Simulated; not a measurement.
## SnGe (model cell, started as rocksalt type), mode at q = (0, -0.5, -0.5) of 11.5i cm⁻¹, pattern of space group no. 59: energy from the parent against largest atomic shift, fitted and tested on a withheld row

System: SnGe (model cell, started as rocksalt type), mode at q = (0, -0.5, -0.5) of 11.5i cm⁻¹, pattern of space group no. 59, 2 Ge and 2 Sn in the cell. Cell as run: a = 4.033, b = 4.033, c = 5.704 Å, angles 90.0, 90.0, 90.0°, 4 atoms. From the study “What SnGe (model cell, started as rocksalt type) distorts into”.

Method: DFT PBEsol, scalar-relativistic, plane waves, PAW; PAW set soft_1. Settings shared by all rows: cutoff 420 eV, Methfessel-Paxton occupations, smearing width 0.2 eV. How so shallow a well moves with the k mesh was not tested. Each path keeps the symmetry of its pattern, so a lower phase may lie along a pattern not tried. Spin-orbit coupling is left out, which can matter for the heavy elements here. The starting cell was built on a prototype and not taken from a measurement, so the phase need not exist.

Results; the value marked ? is withheld:

```csv
largest atomic shift (Å),energy from the parent (meV/atom)
0,0.00
0.04,-0.03
0.08,-0.12
0.14,-0.19
0.22,?
0.32,2.94
0.45,13.27
```

Q: Choose a law, fit it, and give the withheld energy from the parent (largest atomic shift = 0.22 Å).

**Law.** Measured from the parent, where it is zero, the energy is expanded in even powers of the amplitude, as for a mode whose two signs are alike. In symbols, E = c2 u² + c4 u⁴ + c6 u⁶, with energy from the parent in meV/atom.

**Fit.** Least squares on 5 rows gives c2 = -20.1866, c4 = 533.026 and c6 = -541.88.

```csv
largest atomic shift (Å),computed,fit,computed − fit
0.04,-0.03,-0.031,0.001
0.08,-0.12,-0.108,-0.012
0.14,-0.19,-0.195,0.005
0.32,2.94,2.940,0.000
0.45,13.27,13.270,0.000
```

The quadratic term is negative, so the parent is unstable along this mode; the fit's minimum lies at u = 0.14 Å, 0.195 meV/atom down.

**Prediction.** At largest atomic shift = 0.22 Å the law predicts 0.210 meV/atom. The computed value is 0.29 meV/atom, 0.080 above the prediction. The row lies between fitted rows, so this is an interpolation. The miss is 13 times the rms residual of the fit, 0.006.

So the prediction fails: the law follows the fitted rows but not this one.

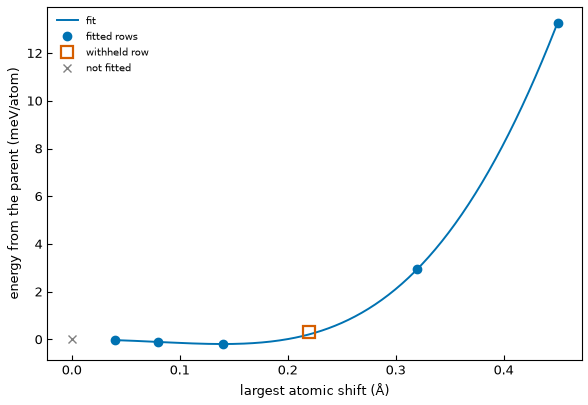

The rows, the fitted law and the withheld row.

Wall times in the study that this comes from, which may hold more runs than are used here (PBEsol, SnGe, cutoff 420 eV), all on 4 threads of Arm Neoverse V2, shared host:

| run | atoms | k-mesh | q-mesh | runs | wall time |
| --- | --- | --- | --- | --- | --- |
| SCF | 2 | 6×6×6 | – | 1 | 1.6 s |
| cell relaxation | 2 | 6×6×6 | – | 1 | 1 s |
| cell relaxation | 2 | 12×12×12 | – | 2 | 2.5 to 3.2 s each |
| DFPT phonons | 2 | 12×12×12 | – | 1 | 9.2 s |
| DFPT phonons | 2 | 12×12×12 | 4×4×4 | 1 | 4.5 min |
| SCF | 4 | 10×10×8 | – | 7 | 4 to 7.1 s each |

[Logs are printed without paths, hosts, clocks, repeated set-up lines and the standing remarks that a program may print on its own settings, such as how far it seeks lower states.]

[Hosts, paths, dates, database ids (printed as entryN), source tags and the programs' standing remarks are cut or masked in the printed files.]
